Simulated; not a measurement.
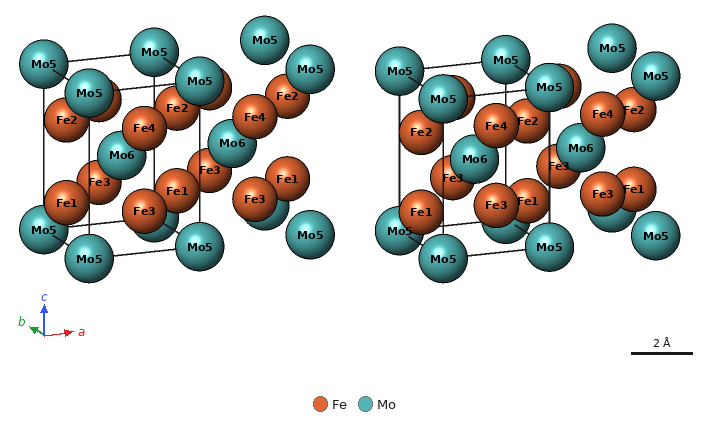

Two geometries of solid Fe2Mo (built on the tetragonal zirconia_137 type) (coarse preliminary run), drawn at one scale. One is the start of a relaxation, the other its converged end. The picture is a spheres-only view of the cell of the calculation, repeated 2 × 1 × 1 with one cell outlined, seen slightly off an axis.

Level of theory: DFT PBE, scalar-relativistic, plane waves, PAW. (plane-wave cutoff 420 eV; k-point mesh 4 × 4 × 4; occupations gaussian; smearing width 0.1 eV; collinear spin; cell and atoms relaxed; force threshold 0.04 eV/Å; at most 70 steps)

Which geometry has the lower energy?

The left one is the relaxed one. Case: tetragonal zirconia type (P4_2/nmc, No. 137). After 4 accepted moves (6 points after the start) the energy has fallen by 2.095 eV per cell of the calculation. Largest force component: 2.5 eV/Å at the start, 0.00048 eV/Å at the end. The pressure goes from 32.15 to −0.05 GPa. At 2 points the geometry stayed and the basis and grid were re-selected for the new cell (energy shift of 9.8 meV per cell of the calculation at most each time). The largest moves relative to the cell, 0.26 Å, are those of Fe1, Fe2, Fe3 and Fe4. Fe3 goes along −c. Mo stays in place. The drawn cell changes as follows: a = b 3.773 → 3.924 Å (+4.0 %), c 5.432 → 5.632 Å (+3.7 %); the volume changes by +12.1 %. Among the contacts that change: Fe1–Mo5 2.185 → 2.415 Å, Fe1–Mo6 2.482 → 2.415 Å. Among the angles between lasting bonds that change: Mo5–Fe1–Mo5 119.4° → 108.7°, Mo6–Fe1–Mo6 98.9° → 108.7°. The space group (tolerance 0.01 Å) goes from P4_2/nmc (No. 137) to I4/mmm (No. 139). The run took 55 s on 1 thread of Intel(R) Xeon(R) 6975P-C (Granite Rapids), on a shared host, peak memory 0.5 GiB.

Limits of the set-up: the k-point mesh is coarse for a cell with partly filled bands.
